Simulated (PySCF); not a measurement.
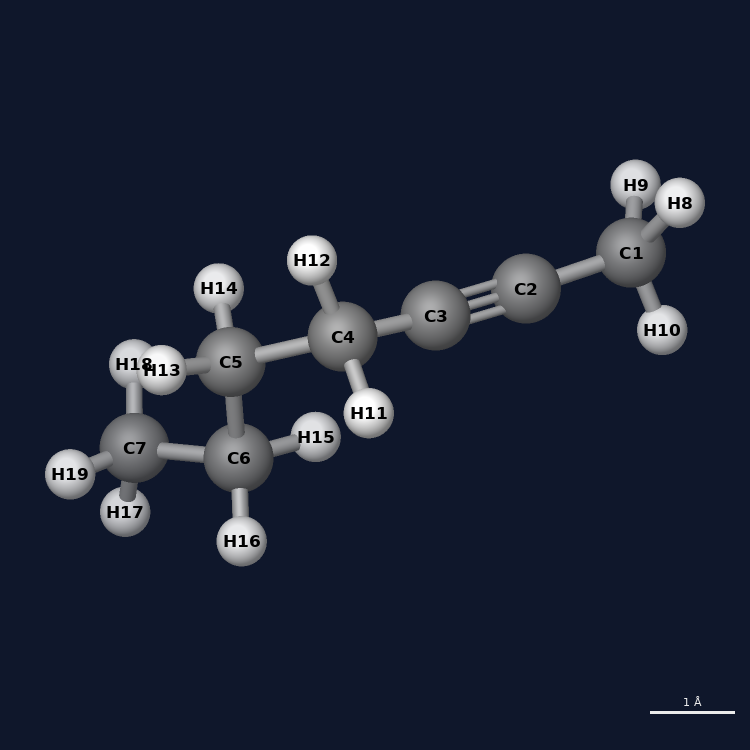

Numbered structure. Geometry: a frame of a GFN2-xTB molecular-dynamics simulation, not a minimum.

List the bonds and their lengths. Leave out bonds to hydrogen.

```
 bond  length (Å)   order
C1–C2       1.427  single
C2–C3       1.265  triple
C3–C4       1.352  single
C4–C5       1.588  single
C5–C6       1.536  single
C6–C7       1.538  single
```

Time and hardware: the PBE0/pcSseg-1 NMR shielding run behind this (19 atoms in its input) took 57 s of wall time on one thread (processor not recorded).
